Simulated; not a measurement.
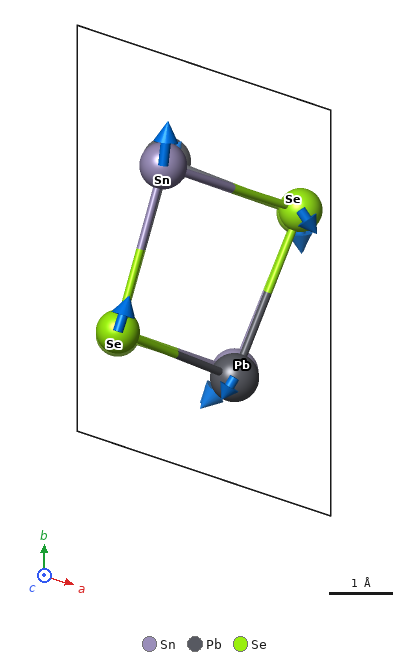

A relaxation of a crystal of Sn2PbSe3 (a generated structure, set up in P1). The starting structure is drawn; blue arrows show the displacements (the part carried along by the change of the cell is left out), 10 times their true length.

A ball-and-stick model of the cell of the calculation, seen along the c axis.

All numbers below come from DFT PBE, scalar-relativistic, plane waves, PAW. Settings: plane-wave cutoff 420 eV; k-point mesh 8 × 6 × 2; occupations gaussian; smearing width 0.02 eV; no spin polarisation; cell and atoms relaxed; force threshold 0.01 eV/Å; at most 80 steps.

Describe the change and its energy.

Answer. A Sn atom moves most relative to the cell: 0.082 Å roughly along [−1 −1 0]. By element the largest moves are Sn 0.082 Å, Se 0.068 Å, Pb 0.042 Å. Cell: a 4.277 → 4.363 Å (+2.0 %), b 6.495 → 6.460 Å (−0.5 %), c 13.156 → 13.037 Å (−0.9 %), α 90.2° → 90.0°, γ 108.5° → 109.6°. Volume −0.1 %. Some distances before and after: Se–Sn 3.161 → 3.236 Å, Se–Sn 3.142 → 3.195 Å, Se–Sn 3.188 → 3.242 Å, Se–Sn 3.161 → 3.200 Å. Bond angles that change, for instance: Sn–Se–Pb 176.6° → 172.5°, Sn–Se–Pb 176.0° → 172.4°, Se–Pb–Se 174.9° → 171.6°. Within 0.06 Å the space group is P1 at the start and Ama2 at the end; at a tighter tolerance small leftover displacements or strains of the cell lower it. Over 7 accepted moves (8 points after the start) the energy falls by 3.4 meV per atom. Largest force component: 0.12 eV/Å at the start, 0.0025 eV/Å at the end. Pressure: 0.19 GPa at the start and 0.00 GPa at the end. At 1 point the geometry stayed and the basis and grid were re-selected for the new cell (energy shift of less than 0.05 meV per atom at most each time). Cost: 4.2 min on 4 threads of Intel(R) Xeon(R) 6975P-C (Granite Rapids), with other jobs on the host, peak memory 1.9 GiB.

Limits of the set-up: layers or molecules are held without a dispersion correction, so their spacing is unreliable.
